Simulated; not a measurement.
**What a defect does to tunnelling through Ag/AlN/Ag**

Aim: how do point defects in the barrier change the conductance of Ag/AlN/Ag? Both electrodes are Ag fcc(001) sqrt2 x sqrt2; the barrier is AlN rock salt(001) sqrt2 x sqrt2 (non-polar). In the first transport cell, after relaxation, the nearest pair of electrode and barrier is Ag–N at 2.57 Å, along the normal, at the lower face and Ag–N at 2.57 Å, along the normal, at the upper one. The defect repeats every 4.2 Å in its plane, so the defects form a dense ordered sheet. All share a net of side 4.15 Å, which strains the lower electrode by +0.0 % and the barrier by +2.0 %, against typed lattice constants near PBE's. The first steps treat the bulk electrodes alone.

Main program and level: unnamed code; PBE DFT, plane waves, PAW files, in the first sound run; inputs show where later runs differ.

### 1. Starting point

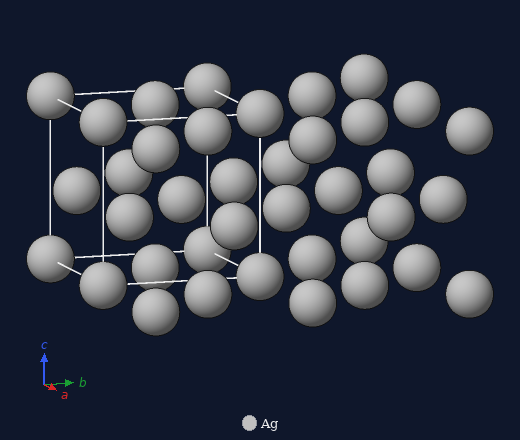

The starting structure, seen slightly off an axis (silver light grey). 2×2×1 cells are drawn. Some periodic images of atoms are drawn too.

### 2. Layer spacing of the electrode

The electrode is held to the junction's net and relaxed along the normal; its spacing is used for the ideal lead layers.

File input.yaml:

```yaml
crystal:
  lattice:
    - [4.15, 0.0, 0.0]
    - [0.0, 4.15, 0.0]
    - [0.0, 0.0, 4.15]
  atoms:
    - { symbol: Ag, position: [0.0, 0.0, 0.0] }
    - { symbol: Ag, position: [0.5, 0.5, 0.0] }
    - { symbol: Ag, position: [0.5, 0.0, 0.5] }
    - { symbol: Ag, position: [0.0, 0.5, 0.5] }
kpoints:
  mp_grid: { grid: [8, 8, 8] }
scf:
  occupations: { method: fermi_dirac, width: 0.1 }
  max_iter: 150
hamiltonian:
  xc: pbe
relax:
  f_tol: 0.01
  max_steps: 40
  cell: { fix: [a, b, angles] }
```

The run is started by

```
$ dft run input.yaml --threads 8 --pin off --max-ram 40960MiB --backend cuda --events-out ev --progress --plain --runs-dir out
```

Numbers of over 12 decimals in the logs are rounded to 6 here.

The log of the run:

```text
Warning: crystal.symmetry: narrowed to the stabiliser of the fixed cell quantities (relax.cell.fix) — unitary ops 192 → 64. The narrowing is safe, since a smaller group never makes results wrong: the run goes on under it, on as many k-points as the starting group would need, or more. Excluded: 128 operations that would move a fixed cell quantity at a test strain (relax.cell.fix fixes a, b, alpha, beta, gamma). The cell can leave their symmetry as it relaxes.
Engine: dft, aarch64-unknown-linux-gnu
Pseudopotentials: kind: paw
Pseudopotential: Ag, paw, valence charge 19, recommended cutoff 420 eV (normal), Ag.paw
Functional definition: PBE
  parameter kappa = 0.804
  parameter beta = 0.066725
  exchange = pbe_x(kappa = kappa, mu = beta*pi^2/3)
  correlation = pbe_c(beta = beta)
[...]
Crystal: 4 atoms, lattice volume = 71.473 Å³
Basis set: ecut = 420 eV, 1365 PW (Γ), exchange–correlation on 60×60×60 points (8 copies of the dense FFT grid, shifted against one another)
Bands: 46, of which v1, the nominal top of the filled ones, is band 38 counted from 1 (37 counted from 0)
Symmetry: 64 space group operations
k-points: 75 of 512
Non-local potential: Ag, projectors of the file, l = 0: 3, l = 1: 2, l = 2: 2, l = 3: 1
PAW form: soft (Blöchl's): semilocal exchange-correlation on the pseudo side does not see the compensation charge
PAW one-centre angular grid: Ag, 590 points (default); XC on 64 Gauss nodes
Initial density: superposition of atomic densities (neutral atoms: chi_scale 0, normalization atom), corrected by the library's trained network
Initial wavefunctions: pseudopotential atomic-orbital guess
[...]
Functional: x = pbe(κ = 0.804, μ = 0.219515), c = pbe(β = 0.066725)
SCF iter   1: F=—  HF=-30362.237962 eV  |F-HF|=—  |Δ(HF+E_count)|=         —  Δρ=7.62e-4  dr2=5.73e-5  ethr=1.77e-3  ⟨swp⟩=5.3  Hψ=11159  notcnv=0
preconditioner: auto → Kerker (q_TF=auto, 2.756 Å⁻¹)  [metal: Δε(μ)=0.242 eV  Ē_g=10.786 eV  σ=0.100 eV  W_gap=0.45  n_scr=26 (ndim 8)  ℏωp=29.1 eV  f_vac=0.000  D(μ)=0.85/eV (n_scr^D=0)]
SCF iter   2: F=—  HF=-30362.240478 eV  |F-HF|=—  |Δ(HF+E_count)|=   2.52e-3  Δρ=4.30e-4  dr2=1.86e-5  ethr=7.55e-8  ⟨swp⟩=3.0  Hψ=8613  notcnv=0
[...]
SCF iter   6: F=-30362.240629 eV  HF=-30362.240629 eV  |F-HF|=4.37e-11  |Δ(HF+E_count)|=  2.87e-10  Δρ=7.68e-7  dr2=2.89e-10  ethr=2.70e-12  ⟨swp⟩=1.0  Hψ=8812  notcnv=0
SCF 1 converged in 6 iterations: F = -30362.240629 eV  dr2 = 2.89e-10
  greatest PAW one-centre occupation: 1.000 electrons in one spin orbital (limit 2), on the Ag atom at site 3 (counted from 0), in its partial waves of l = 0
relax step   1: F+E_penalty+E_count = -30362.24062940 eV  Δ(F+E_penalty+E_count) = +0.000e0 eV  max|allowed force component| = 3.124e-27 eV/Å  Δτ_max = 0.0000 Å  P = -0.102 GPa  Ω = 71.473 Å³  fix = [a, b, alpha, beta, gamma]  reactions: a -0.102, b -0.102 GPa  (6 SCF iters, dr2 threshold 1.00e-7 eV, accepted)
[...]
Crystal: 4 atoms, lattice volume = 71.394 Å³
[...]
iter 1 solved again at ethr=1.43e-8 eV; its pass at ethr=3.10e-3 eV (dr2=1.09e-5 eV) is discarded
SCF iter   1: F=—  HF=-30362.240623 eV  |F-HF|=—  |Δ(HF+E_count)|=         —  Δρ=1.10e-4  dr2=9.36e-6  ethr=1.43e-8  ⟨swp⟩=2.0  Hψ=13700  notcnv=0
preconditioner: auto → Kerker (q_TF=auto, 2.757 Å⁻¹)  [metal: Δε(μ)=0.234 eV  Ē_g=10.794 eV  σ=0.100 eV  W_gap=0.43  n_scr=26 (ndim 8)  ℏωp=29.2 eV  f_vac=0.000  D(μ)=0.85/eV (n_scr^D=0)]
SCF iter   2: F=—  HF=-30362.240679 eV  |F-HF|=—  |Δ(HF+E_count)|=   5.57e-5  Δρ=4.54e-5  dr2=1.34e-6  ethr=1.23e-8  ⟨swp⟩=2.4  Hψ=5224  notcnv=0
[...]
SCF iter   4: F=-30362.240679 eV  HF=-30362.240679 eV  |F-HF|=9.82e-11  |Δ(HF+E_count)|=   1.03e-9  Δρ=4.28e-6  dr2=7.37e-9  ethr=3.41e-11  ⟨swp⟩=2.7  Hψ=12753  notcnv=0
SCF 2 converged in 4 iterations: F = -30362.240679 eV  dr2 = 7.37e-9
relax step   2: F+E_penalty+E_count = -30362.24067856 eV  Δ(F+E_penalty+E_count) = -4.916e-5 eV  max|allowed force component| = 1.292e-26 eV/Å  Δτ_max = 0.0000 Å  P = +0.000 GPa  Ω = 71.394 Å³  energy of the carried Pulay correction = +3.202e-5 eV  fix = [a, b, alpha, beta, gamma]  reactions: a -0.016, b -0.016 GPa  (4 SCF iters, dr2 threshold 2.59e-8 eV, accepted)
[...]
iter 1 solved again at ethr=1.12e-9 eV; its pass at ethr=3.10e-3 eV (dr2=8.50e-7 eV) is discarded
SCF iter   1: F=—  HF=-30362.240587 eV  |F-HF|=—  |Δ(HF+E_count)|=         —  Δρ=6.26e-6  dr2=1.15e-8  ethr=1.12e-9  ⟨swp⟩=4.0  Hψ=22390  notcnv=0
[...]
SCF iter   2: F=—  HF=-30362.240645 eV  |F-HF|=—  |Δ(HF+E_count)|=   5.80e-5  Δρ=2.60e-6  dr2=2.49e-9  ethr=1.52e-11  ⟨swp⟩=2.0  Hψ=6312  notcnv=0
SCF iter   3: F=—  HF=-30362.240645 eV  |F-HF|=—  |Δ(HF+E_count)|=   1.35e-9  Δρ=1.18e-6  dr2=7.85e-10  ethr=3.27e-12  ⟨swp⟩=1.1  Hψ=3456  notcnv=0
SCF iter   4: F=-30362.240645 eV  HF=-30362.240645 eV  |F-HF|=1.09e-11  |Δ(HF+E_count)|=  3.82e-10  Δρ=2.30e-7  dr2=1.89e-11  ethr=1.00e-12  ⟨swp⟩=3.7  Hψ=14152  notcnv=0
SCF 3 converged in 4 iterations: F = -30362.240645 eV  dr2 = 1.89e-11
relax step   3: F+E_penalty+E_count = -30362.24064515 eV  Δ(F+E_penalty+E_count) = +3.341e-5 eV  max|allowed force component| = 5.680e-28 eV/Å  Δτ_max = 0.0000 Å  P = +0.001 GPa  Ω = 71.394 Å³  fix = [a, b, alpha, beta, gamma]  reactions: a -0.016, b -0.016 GPa  stress off target by 3.37e-2 GPa on what of the cell is left free  SCF on the basis re-selected at this cell (its energy is not comparable with the rows above)  (4 SCF iters)
basis re-selected at this cell: Δ(F+E_penalty+E_count) = +3.341e-5 eV, ΔP = +0.000 GPa vs the last step (what re-selecting the basis moved, of the pressure what is left beyond the Pulay correction that the steps carried, after the strain that the cell walked since its last selection, with what the two solves' SCF thresholds leave and, on support functions, any second-order correction that the steps lacked; it is no m [...]
SCF converged after 4 iterations
Free energy (F): -30362.240645 eV
Harris-Foulkes:  -30362.240645 eV  (|F-HF|=1.09e-11)
Internal energy: -30362.211176 eV  (E = F + TS)
E sigma→0 (E₀):  -30362.225911 eV
Entropy (-TS):   -0.029469 eV (-7.367 meV/atom)
Fermi energy:    16.325708 eV
--- Per-component energies (eV) ---
  E_band       = -1003.403007
  E_kinetic    = 2107.931211
  E_local      = -9059.637909  (includes V_loc(G=0)·N_el)
  E_nonlocal   = 320.186698
  E_hartree    = 4106.522450
  E_xc         = -738.889890
  E_vxc        = -938.784126  (∫ρ·V_xc dr)
  E_paw        = -15608.094939  (= ΣΔE_a)
  E_vpaw       = -1646.145008  (= ΣTr[D̂ρ^β])
  E_aug_tail   = 0.001312  (compensation charges beyond the density's cutoff)
  E_ewald      = -11490.230110
  E_smearing   = -0.029469  (= −TS)
  E_closure    = -0.000000  (closes the sum)
  Σ components = -30362.240645   (vs F -30362.240645, Δ=0.00e0)
--- Forces (eV/Å), atoms counted from 1 ---
  atom   1  Ag     0.00000000     0.00000000     0.00000000
  atom   2  Ag    -0.00000000     0.00000000    -0.00000000
  atom   3  Ag     0.00000000     0.00000000     0.00000000
  atom   4  Ag     0.00000000    -0.00000000     0.00000000
  max |Σ_I F_I| component: 1.26e-27 eV/Å
--- Stress (GPa, compression-positive) ---
       -0.016055       0.000000      -0.000000
        0.000000      -0.016055       0.000000
       -0.000000       0.000000       0.033690
  P = ⅓ Tr σ = 0.0005 GPa (0.005 kbar)
--- Band table (eV; the first three rows and the last of 75) ---
  k-point 0: bands = [... 34 lower, 13.6143, 13.6162, 13.6162, 17.9810, 17.9810, 17.9995, 22.7365, 22.7365, ... 4 higher]
  k-point 1: bands = [... 34 lower, 13.5180, 13.6114, 13.6114, 17.0415, 18.3820, 18.3820, 22.7564, 22.7564, ... 4 higher]
  k-point 2: bands = [... 34 lower, 13.2817, 13.6118, 13.6118, 15.3517, 19.3749, 19.3749, 22.8225, 22.8225, ... 4 higher]
  k-point 74: bands = [... 34 lower, 13.4229, 13.4229, 16.0634, 16.0634, 16.0634, 16.0634, 19.7141, 19.7141, ... 4 higher]
--- Relaxed structure (2 steps of the walk, 2 accepted, 1 SCFs on fresh bases) ---
  F+E_penalty+E_count = -30362.24064515 eV   max|allowed force component| = 5.680e-28 eV/Å   (the final SCF, on the basis selected at the relaxed cell)
  cell:  # Å, volume = 71.3937 Å³
    - [4.15, 0, 0.0]
    - [0, 4.15, 0]
    - [0.0, 0, 4.145371]
  atoms:
    - { symbol: Ag, position: [0.0, 0.0, 0.0] }
    - { symbol: Ag, position: [0.5, 0.5, 0.0] }
    - { symbol: Ag, position: [0.5, 0, 0.5] }
    - { symbol: Ag, position: [0, 0.5, 0.5] }
```

Wall time 2.1 s (1 × NVIDIA GB200 with 8 threads of Arm Neoverse V2, shared host); peak memory 1.1 GiB.

Relaxation path:

```csv
step,energy less that of the first step (eV),largest force component (eV/Å),pressure (GPa),volume (Å³)
1,0.0000,0.0000,-0.10,71.47
2,0.0000,0.0000,0.00,71.39
3*,0.0000,0.0000,0.00,71.39
```

Relaxation steps marked * repeat the geometry before them on a plane-wave basis chosen anew for their cell, so energy and pressure can jump there.

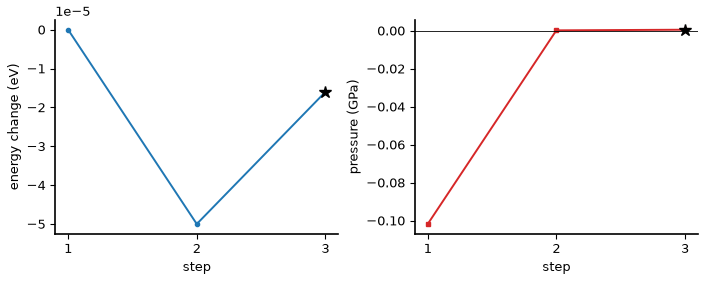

Energy and pressure along the relaxation. Stars mark steps on a basis chosen anew.

| cell as run | before | after | change |
| --- | --- | --- | --- |
| a (Å) | 4.150 | 4.150 | +0.0 % |
| b (Å) | 4.150 | 4.150 | +0.0 % |
| c (Å) | 4.150 | 4.145 | -0.1 % |
| volume (Å³/atom) | 17.87 | 17.85 | -0.1 % |

Final coordinates:

```xyz
4
Lattice="4.1500 0.0000 0.0000 0.0000 4.1500 0.0000 0.0000 0.0000 4.1454" Properties=species:S:1:pos:R:3 pbc="T T T"
Ag    0.0000    0.0000    0.0000
Ag    2.0750    2.0750    0.0000
Ag    2.0750    0.0000    2.0727
Ag    0.0000    2.0750    2.0727
```

This step gave:

```yaml
free_energy: -30362.2406 eV
fermi_energy: 16.33 eV
pressure: 5.27e-4 GPa
```

The cell shrank by 0.1 % in volume.

(Continued in part 2 of 6.)

[Logs are printed without paths, hosts, clocks, repeated set-up lines and the standing remarks that a program may print on its own settings, such as how far it seeks lower states.]

[Hosts, paths, dates, database ids (printed as entryN), source tags and the programs' standing remarks are cut or masked in the printed files.]
